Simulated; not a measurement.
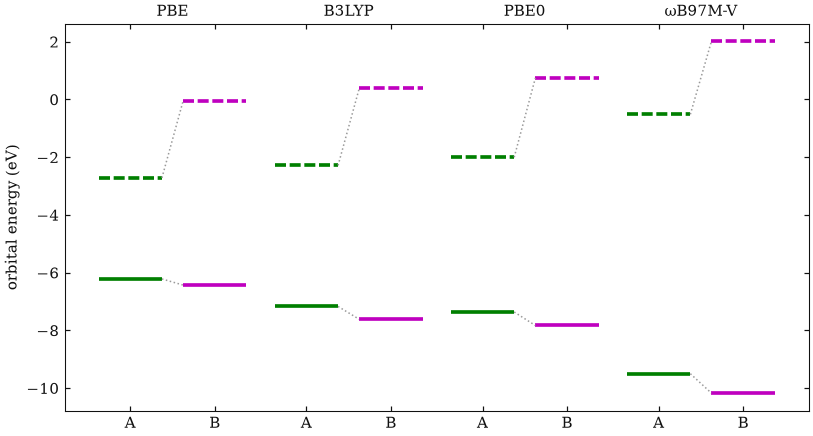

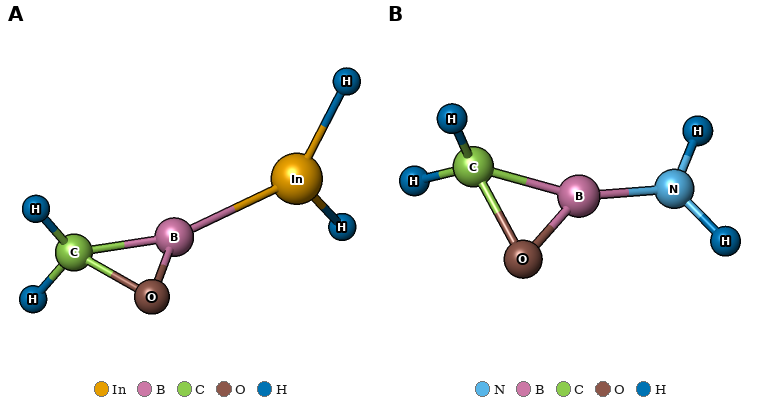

One change: A, CH₄BInO (SMILES [InH2][B]1CO1), becomes B, CH₄BNO (SMILES NB1CO1). InH₂ on B is replaced by NH₂. HOMO (solid) and LUMO (dashed) computed in def2-TZVPP at PBE0-D4/def2-TZVP geometries, both minima by their frequencies, gas phase. Empty levels above zero depend strongly on the basis.

### What does the change do to HOMO and LUMO?

PBE: the HOMO falls by 0.21 eV, the LUMO rises by 2.66 eV, and the separation goes from 3.50 to 6.37 eV. B3LYP: the HOMO falls by 0.44 eV, the LUMO rises by 2.67 eV, and the separation goes from 4.89 to 7.99 eV. PBE0: the HOMO falls by 0.47 eV, the LUMO rises by 2.74 eV, and the separation goes from 5.36 to 8.57 eV. ωB97M-V: the HOMO falls by 0.68 eV, the LUMO rises by 2.54 eV, and the separation goes from 8.98 to 12.20 eV.

### Do the functionals agree on the effect?

They agree on the direction for both levels; the HOMO shift lies between −0.68 and −0.21 eV and the LUMO shift between 2.54 and 2.74 eV, while the separations themselves differ by up to 5.8 eV between functionals.

Note: core potentials past krypton; spin-orbit coupling is left out, and with In it can shift these values.
